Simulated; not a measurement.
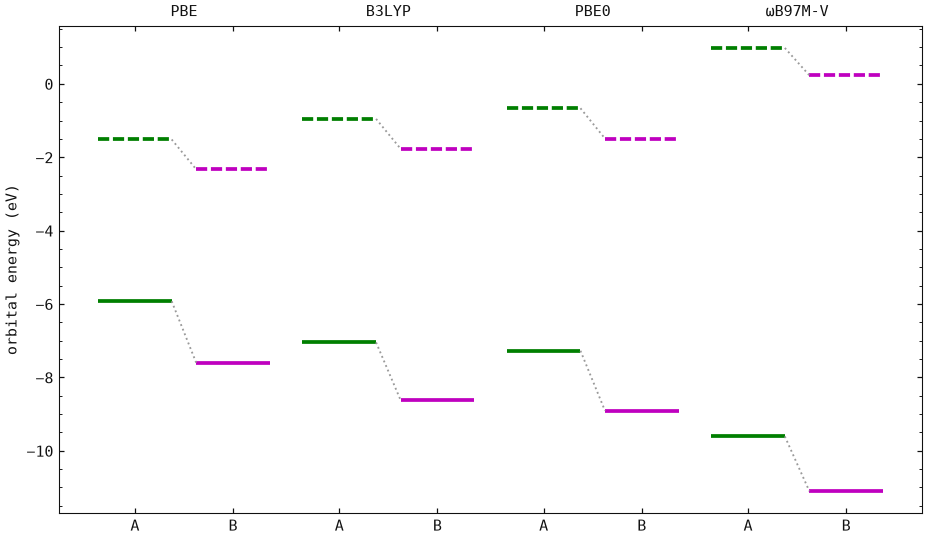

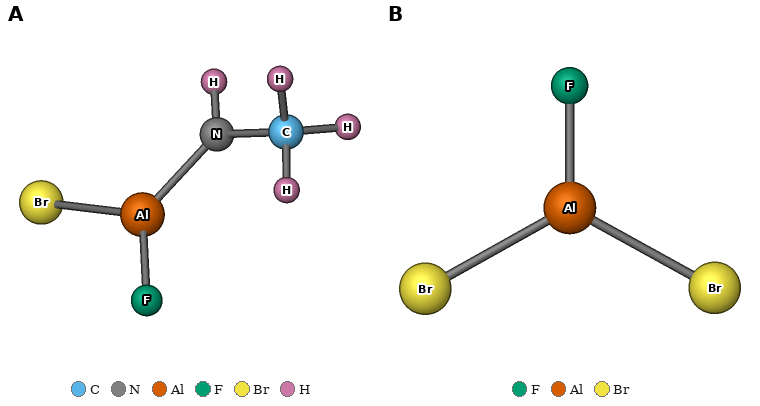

One change: A, CH₄AlBrFN (SMILES C[NH][Al]([F])[Br]), becomes B, AlBr₂F (SMILES [F][Al]([Br])[Br]). CH₄N (bound through N) on Al is replaced by Br. HOMO (solid) and LUMO (dashed) computed in def2-TZVPP at PBE0-D4/def2-TZVP geometries, both minima by their frequencies, gas phase. Empty levels above zero depend strongly on the basis.

> What does the change do to HOMO and LUMO?

PBE: the HOMO falls by 1.68 eV, the LUMO falls by 0.81 eV, and the separation goes from 4.41 to 5.27 eV. B3LYP: the HOMO falls by 1.57 eV, the LUMO falls by 0.81 eV, and the separation goes from 6.09 to 6.85 eV. PBE0: the HOMO falls by 1.63 eV, the LUMO falls by 0.83 eV, and the separation goes from 6.61 to 7.42 eV. ωB97M-V: the HOMO falls by 1.49 eV, the LUMO falls by 0.75 eV, and the separation goes from 10.59 to 11.33 eV.

> Do the functionals agree on the effect?

They agree on the direction for both levels; the HOMO shift lies between −1.68 and −1.49 eV and the LUMO shift between −0.83 and −0.75 eV, while the separations themselves differ by up to 6.2 eV between functionals.

Known limits of this run: one conformer of each flexible molecule.
